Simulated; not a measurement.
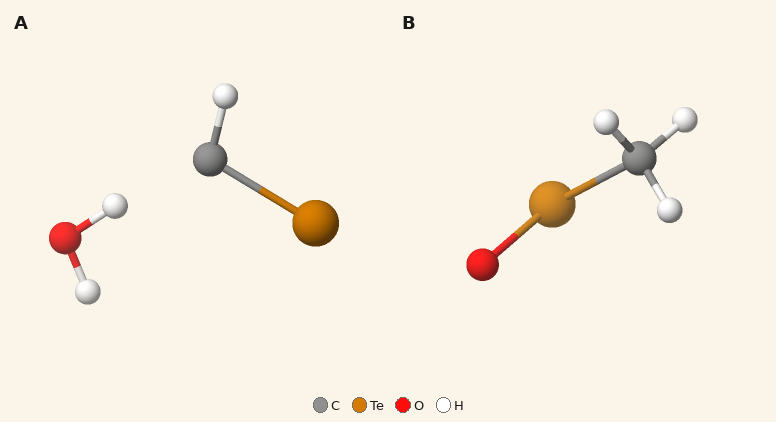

2 stationary structures of one formula. The species has charge −1 and is a spin singlet. Geometries: PBE0-D4/def2-TZVPD. Electronic energies: RHF-CCSD(T) (frozen core)/def2-TZVPPD, without zero-point energy. No frequency run is at hand to confirm each as a minimum.

### Which is lowest in energy, and by how much?

B is lowest; A lies 85.0 kJ/mol above it (Cs).

Give E(B) − E(A) in kJ/mol at these levels too: r2SCAN-D4/def2-TZVPPD; PBE0-D4/def2-TZVPPD; B3LYP-D4/def2-TZVPPD; PBE0-D4/def2-TZVPD; PBE-D4/def2-TZVPPD; RHF-CCSD(T) (frozen core)/def2-TZVPPD; ωB97M-V/def2-TZVPPD.

| level | E(B) − E(A) (kJ/mol) |
| --- | --- |
| r2SCAN-D4/def2-TZVPPD | −105.8 |
| PBE0-D4/def2-TZVPPD | −101.4 |
| B3LYP-D4/def2-TZVPPD | −96.6 |
| PBE0-D4/def2-TZVPD | −105.9 |
| PBE-D4/def2-TZVPPD | −103.6 |
| RHF-CCSD(T) (frozen core)/def2-TZVPPD | −85.0 |
| ωB97M-V/def2-TZVPPD | −97.4 |

Time and hardware: 14 timed runs behind this (inputs of 6 atoms) took 2.1 to 53 s of wall time each (median 4 s), on 2 threads of Intel Xeon 6975P-C. The hosts were shared with other jobs. The program was a development build.
